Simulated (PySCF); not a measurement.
**C5H4ClN (SMILES Clc1cccnc1): density, localisation and related maps**

The calculation's input:

```
{"job": {"kind": "nmr", "xc": "PBE0", "basis": "pcSseg-2"}, "charge": 0, "multiplicity": 1}
Cl     2.761684     0.979115     0.095145
C      1.164490     0.333166     0.075402
C      0.119058     1.052304    -0.476326
C     -1.139789     0.476718    -0.460157
C     -1.291916    -0.781561     0.102118
N     -0.286272    -1.469658     0.631167
C      0.919940    -0.922066     0.617861
H      0.292215     2.032180    -0.903388
H     -1.991505     0.997977    -0.879539
H     -2.266974    -1.258478     0.129238
H      1.734383    -1.493303     1.052602
```

Command:

```sh
OMP_NUM_THREADS=1 python probes_run.py task.json out
```

Geometry: PBE0-D3(BJ)/def2-TZVP.

The calculation used PBE0/pcSseg-2, SCF density, gas phase, non-relativistic in PySCF.

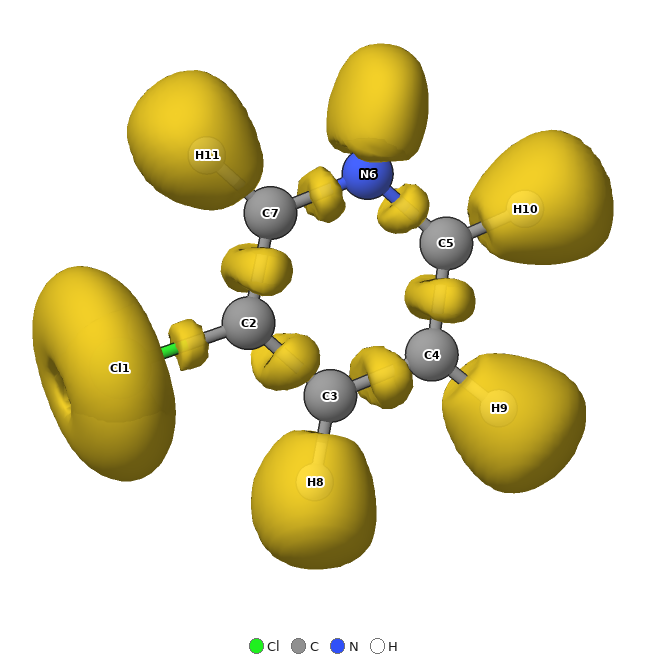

Figure 1. Isosurface of the ELF at 0.8 (yellow), seen at an oblique angle. Only the valence region is drawn (cores and ρ < 0.01 e/Å³ removed).

What do the ELF domains correspond to?

Answer. The surface consists of four regions between bonded C–C atoms (shared pairs), one region between bonded C–Cl atoms (shared pairs), two regions between bonded C–N atoms (shared pairs), four regions around hydrogen nuclei, one ring or bowl of non-bonding electrons around Cl and one lobe on N, pointing away from the bonds (lone pairs). Along the contacts the grid gives the following. C–N (1.32 Å): the ELF peaks at about 0.90 between the atoms (localised, covalent bonding). C–C (1.38 Å): the ELF peaks at about 0.95 between the atoms (localised, covalent bonding).

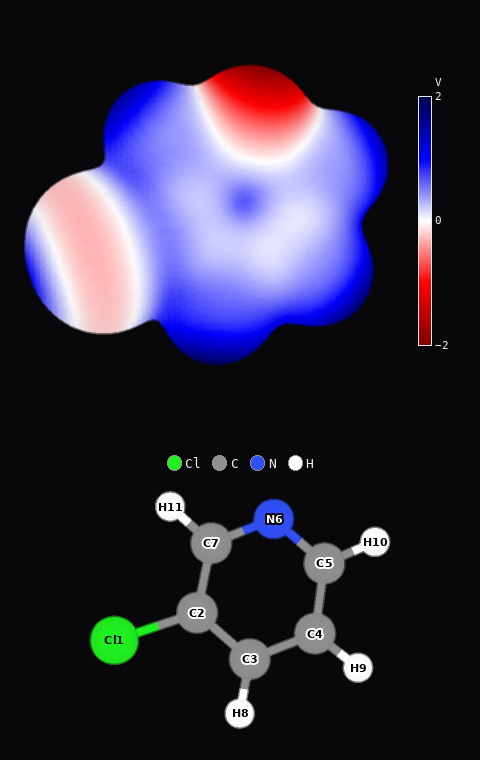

Figure 2. The molecular electrostatic potential painted on the density surface at 0.004 e/bohr³, seen at a tilt; the colour scale runs from red (negative) to blue (positive). The bare structure is drawn below in the same view.

Where is the surface potential most negative and most positive?

Answer. The most negative region (about −1.9 V, or −44 kcal/mol for a unit charge) lies over N6, the most positive (about +1.9 V, or +44 kcal/mol for a unit charge) over H8 and H9. Cl1 shows a σ-hole: about +1.0 V, or +23 kcal/mol for a unit charge at the tip opposite its bond, against about −0.2 V on its flanks. N6 is a likely acceptor of a hydrogen bond.

How polar is the molecule by this calculation?

Answer. Its dipole moment is 2.06 D.

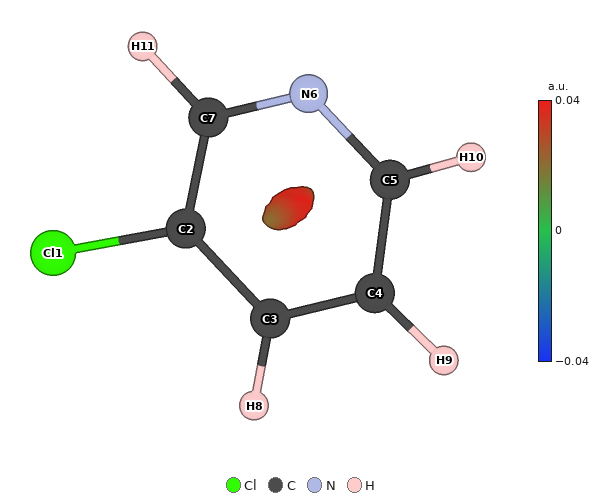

Figure 3. Non-covalent interaction (NCI) plot: the surface where the reduced density gradient is 0.5, for densities under 0.05 a.u., coloured by sign(λ₂)ρ; seen at a tilt.

What holds or crowds the atoms apart from the covalent bonds?

Answer. Inside the ring or cage of C2, C3, C4, C5, N6 and C7: steric crowding (red).

Timing: the PBE0/pcSseg-2 NMR shielding run behind this (11 atoms in its input) took 46 s of wall time on one thread of Arm Neoverse V2, with a peak memory of 1.3 GiB. The host was shared, so the time is rough.
